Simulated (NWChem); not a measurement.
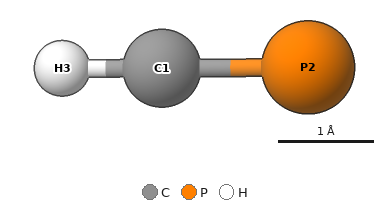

The input geometry (ball-and-stick view, seen on its broad side; atoms are numbered from 1 in the order of the input).

## Single-point calculation, with input and output: CHP (part 1 of 3)

The run: single-point calculation of CHP (methylidynephosphane). Method and program: PW91/DGauss-TZVP, RKS (NWChem 7.3.0).

The geometry comes from this level: GFN2-xTB.

Input file:
```
start test
title "CHP energy"
memory 2200 mb

geometry units angstroms noautoz
  C    -0.137100    0.059840   -0.066440
  P     1.149220   -0.512680    0.574210
  H    -1.012120    0.452840   -0.507770
end

basis "ao basis" spherical bse
  * library DGauss-TZVP
end

dft
  xc xperdew91 perdew91
  mult 1
  grid fine
  direct
  mulliken
end

esp
  restrain
  recalculate
end

task dft energy
task esp
```

Machine: 1 thread of Intel Xeon (Granite Rapids), 12 GiB of memory available, shared host.

Command:
```bash
nwchem test.nw > test.out
```

Output:
```
Northwest Computational Chemistry Package (NWChem) 7.3.0
             --------------------------------------------------------

           Job information
           ---------------

    nwchem branch   = 7.3.0
    use scalapack   = T
    input           = test.nw
    prefix          = test.
    data base       = ./test.db
    status          = startup
    nproc           =        1

           Memory information
           ------------------

    heap     =     72089596 doubles =      550.0 Mbytes
    stack    =     72089601 doubles =      550.0 Mbytes
    global   =    144179200 doubles =     1100.0 Mbytes (distinct from heap & stack)
    total    =    288358397 doubles =     2200.0 Mbytes
    verify   = yes
    hardfail = no

           Directory information
           ---------------------

  0 permanent = .
  0 scratch   = .

                                NWChem Input Module
                                -------------------

                                    CHP energy
                                    ----------

 Scaling coordinates for geometry "geometry" by  1.889725989
 (inverse scale =  0.529177249)

 ORDER OF PRIMARY AXIS IS BEING SET TO 4
 CS  symmetry detected

                             Geometry "geometry" -> ""
                             -------------------------

 Output coordinates in angstroms (scale by  1.889725989 to convert to a.u.)

  No.       Tag          Charge          X              Y              Z
 ---- ---------------- ---------- -------------- -------------- --------------
    1 C                    6.0000     0.00071586    -1.00669527     0.00000000
    2 P                   15.0000    -0.00000067     0.54018229     0.00000000
    3 H                    1.0000    -0.00428515    -2.06256276     0.00000000

      Atomic Mass
      -----------

      C                 12.000000
      P                 30.973760
      H                  1.007825

 Effective nuclear repulsion energy (a.u.)      36.8451943063

            Nuclear Dipole moment (a.u.)
            ----------------------------
        X                 Y               Z
 ---------------- ---------------- ----------------
     0.0000000000     0.0000000000     0.0000000000

      Symmetry information
      --------------------

 Group name             Cs
 Group number              2
 Group order               2
 No. of unique centers     3

      Symmetry unique atoms

     1    2    3

            XYZ format geometry
            -------------------
     3
 geometry
 C                     0.00071586    -1.00669527     0.00000000
 P                    -0.00000067     0.54018229     0.00000000
 H                    -0.00428515    -2.06256276     0.00000000

 ==============================================================================
                                internuclear distances
 ------------------------------------------------------------------------------
       center one      |      center two      | atomic units |  angstroms
 ------------------------------------------------------------------------------
    2 P                |   1 C                |     2.92318  |     1.54688
    3 H                |   1 C                |     1.99532  |     1.05588
 ------------------------------------------------------------------------------
                         number of included internuclear distances:          2
 ==============================================================================

 ==============================================================================
                                 internuclear angles
 ------------------------------------------------------------------------------
        center 1       |       center 2       |       center 3       |  degrees
 ------------------------------------------------------------------------------
    2 P                |   1 C                |   3 H                |   179.70
 ------------------------------------------------------------------------------
                            number of included internuclear angles:          1
 ==============================================================================

 Summary of "ao basis" -> "" (spherical)
 ------------------------------------------------------------------------------
       Tag                 Description            Shells   Functions and Types
 ---------------- ------------------------------  ------  ---------------------
 *                        DGauss-TZVP                 on all atoms

  perdew91 is a nonlocal functional; adding pw91lda local functional.

                                 NWChem DFT Module
                                 -----------------

                                    CHP energy

                      Basis "ao basis" -> "ao basis" (spherical)
                      -----
  [basis functions not shown]

 Summary of "ao basis" -> "ao basis" (spherical)
 ------------------------------------------------------------------------------
       Tag                 Description            Shells   Functions and Types
 ---------------- ------------------------------  ------  ---------------------
 C                        DGauss-TZVP                8       18   4s3p1d
 P                        DGauss-TZVP               10       22   5s4p1d
 H                        DGauss-TZVP                4        6   3s1p

 Summary of "ao basis" -> "ao basis" (spherical)
 ------------------------------------------------------------------------------
       Tag                 Description            Shells   Functions and Types
 ---------------- ------------------------------  ------  ---------------------
 C                        DGauss-TZVP                8       18   4s3p1d
 P                        DGauss-TZVP               10       22   5s4p1d
 H                        DGauss-TZVP                4        6   3s1p

      Symmetry analysis of basis
      --------------------------

        a'         34
        a"         12

  Caching 1-el integrals

            General Information
            -------------------
          SCF calculation type: DFT
          Wavefunction type:  closed shell.
          No. of atoms     :     3
          No. of electrons :    22
           Alpha electrons :    11
            Beta electrons :    11
          Charge           :     0
          Spin multiplicity:     1
          Use of symmetry is: on ; symmetry adaption is: on
          Maximum number of iterations:  50
          This is a Direct SCF calculation.
          AO basis - number of functions:    46
                     number of shells:    22
          Convergence on energy requested:  1.00D-06
          Convergence on density requested:  1.00D-05
          Convergence on gradient requested:  5.00D-04

              XC Information
              --------------
                 Perdew 1991   Exchange Functional  1.000
                Perdew 1991 Correlation Functional  1.000 non-local
            Perdew 1991 LDA Correlation Functional  1.000 local

             Grid Information
             ----------------
          Grid used for XC integration:  fine
          Radial quadrature: Mura-Knowles
          Angular quadrature: Lebedev.
          Tag              B.-S. Rad. Rad. Pts. Rad. Cut. Ang. Pts.
          ---              ---------- --------- --------- ---------
          C                   0.70       70           8.0       590
          P                   1.00      123           8.0       770
          H                   0.35       60          10.0       590
          Grid pruning is: on
          Number of quadrature shells:   253
          Spatial weights used:  Erf1

          Convergence Information
          -----------------------
          Convergence aids based upon iterative change in
          total energy or number of iterations.
          Levelshifting, if invoked, occurs when the
          HOMO/LUMO gap drops below (HL_TOL):  1.00D-02
          DIIS, if invoked, will attempt to extrapolate
          using up to (NFOCK): 10 stored Fock matrices.

                    Damping( 0%)  Levelshifting(0.5)       DIIS
                  --------------- ------------------- ---------------
          dE  on:    start            ASAP                start
          dE off:    2 iters         50 iters            50 iters

      Screening Tolerance Information
      -------------------------------
          Density screening/tol_rho:  1.00D-10
          AO Gaussian exp screening on grid/accAOfunc:  14
          CD Gaussian exp screening on grid/accCDfunc:  20
          XC Gaussian exp screening on grid/accXCfunc:  20
          Schwarz screening/accCoul:  1.00D-08

      Superposition of Atomic Density Guess
      -------------------------------------

 Sum of atomic energies:        -378.79035675

      Non-variational initial energy
      ------------------------------

 Total energy =    -379.296350
 1-e energy   =    -595.016744
 2-e energy   =     178.875200
 HOMO         =      -0.330984
 LUMO         =      -0.027702

      Symmetry analysis of molecular orbitals - initial
      -------------------------------------------------

  Numbering of irreducible representations:

     1 a'          2 a"

  Orbital symmetries:

     1 a'          2 a'          3 a'          4 a'          5 a'
     6 a"          7 a'          8 a'          9 a'         10 a"
    11 a'         12 a'         13 a"         14 a'         15 a'
    16 a'         17 a"         18 a'         19 a'         20 a"
    21 a'

   Time after variat. SCF:      0.1

     ---------------------------------------------
      Total Density - Mulliken Population Analysis
     ---------------------------------------------

    Atom       Charge   Shell Charges
 -----------   ------   -------------------------------------------------------
    1 C    6     6.46   2.02 -0.02  0.88  0.60  1.12  1.39  0.45  0.03
    2 P   15    14.69   2.00  2.06 -0.05  1.03  0.80  6.02  0.45  1.69  0.60  0.08
    3 H    1     0.85   0.12  0.41  0.28  0.03
   Time prior to 1st pass:      0.1

 Grid_pts file          = ./test.gridpts.0
 Record size in doubles =  12289        No. of grid_pts per rec  =   3070
 Max. records in memory =     71        Max. recs in file   = *********

           Memory utilization after 1st SCF pass:
           Heap Space remaining (MW):       37.66            37660004
          Stack Space remaining (MW):       72.09            72089204

   convergence    iter        energy       DeltaE   RMS-Dens  Diis-err    time
 ---------------- ----- ----------------- --------- --------- ---------  ------
 d= 0,ls=0.0,diis     1   -379.9525896982 -4.17D+02  9.74D-03  5.07D-01     0.4
 d= 0,ls=0.0,diis     2   -379.9695008592 -1.69D-02  3.91D-03  1.07D-02     0.6
 d= 0,ls=0.0,diis     3   -379.9697377989 -2.37D-04  2.15D-03  1.04D-02     0.8
 d= 0,ls=0.0,diis     4   -379.9686770189  1.06D-03  1.67D-03  1.59D-02     1.0
 d= 0,ls=0.0,diis     5   -379.9712004641 -2.52D-03  1.68D-04  8.14D-05     1.2
  Resetting Diis
 d= 0,ls=0.0,diis     6   -379.9712115343 -1.11D-05  3.48D-05  4.32D-06     1.4
 d= 0,ls=0.0,diis     7   -379.9712122684 -7.34D-07  7.56D-06  1.65D-08     1.7

         Total DFT energy =     -379.971212268439
      One electron energy =     -596.642365612504
           Coulomb energy =      208.710703351224
    Exchange-Corr. energy =      -28.884744313423
 Nuclear repulsion energy =       36.845194306264

 Numeric. integr. density =       21.999999851743

     Total iterative time =      1.5s

                  Occupations of the irreducible representations
                  ----------------------------------------------

                     irrep           alpha         beta
                     --------     --------     --------
                     a'                9.0          9.0
                     a"                2.0          2.0

                       DFT Final Molecular Orbital Analysis
                       ------------------------------------
```

Cost: the NWChem run behind this (3 atoms in its input) took 2.4 s of wall time on one thread of Intel Xeon 6975P-C (Granite Rapids). The machine was shared with other jobs, which can slow a run.
